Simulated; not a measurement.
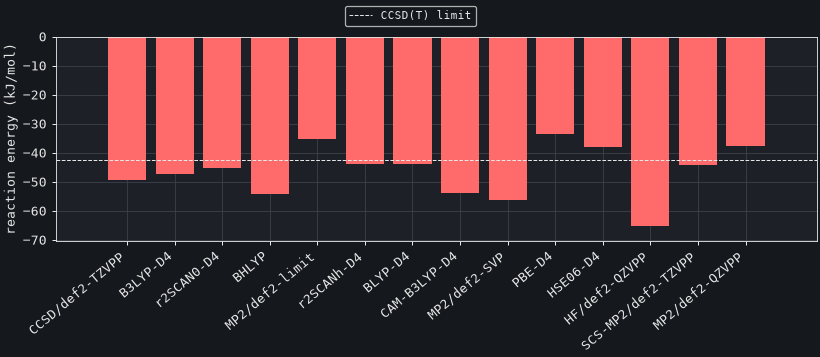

Electronic reaction energy of BHSeClF (FB(Cl)[SeH]) + CHF₃O (OC(F)(F)F) → CBClF₄O (FB(Cl)OC(F)(F)F) + H₂Se ([SeH2]) (SMILES in brackets) at several levels (functionals in def2-TZVPP unless a basis is named), isolated molecules at PBE0-D4 triple-zeta geometries, minima by their frequencies, no zero-point or thermal terms. The line is frozen-core CCSD(T) at the basis limit (MP2 extrapolated from triple and quadruple zeta, plus CCSD(T) less MP2 in a smaller set). No dispersion term is added to BHLYP. The distance of CCSD/def2-TZVPP, MP2/def2-SVP, SCS-MP2/def2-TZVPP and MP2/def2-QZVPP to the limit includes basis error.

### What range do the values span, the line included?

From −65.2 kJ/mol (HF/def2-QZVPP) to −33.4 kJ/mol (PBE-D4).

### Give the values.

```
             level  kJ/mol  less CCSD(T) limit
   CCSD/def2-TZVPP   −49.4                −6.9
          B3LYP-D4   −47.4                −4.9
        r2SCAN0-D4   −45.3                −2.8
             BHLYP   −54.4               −11.9
    MP2/def2-limit   −35.4                 7.1
        r2SCANh-D4   −43.9                −1.5
           BLYP-D4   −43.8                −1.4
      CAM-B3LYP-D4   −54.0               −11.5
      MP2/def2-SVP   −56.2               −13.7
            PBE-D4   −33.4                 9.1
          HSE06-D4   −38.1                 4.4
     HF/def2-QZVPP   −65.2               −22.8
SCS-MP2/def2-TZVPP   −44.2                −1.7
    MP2/def2-QZVPP   −37.6                 4.9
     CCSD(T) limit   −42.5                 0.0
```

Note: no scalar relativity up to krypton; outer-core shells are correlated without core-valence functions, which makes the correlated values less sure; one conformer of each flexible molecule.
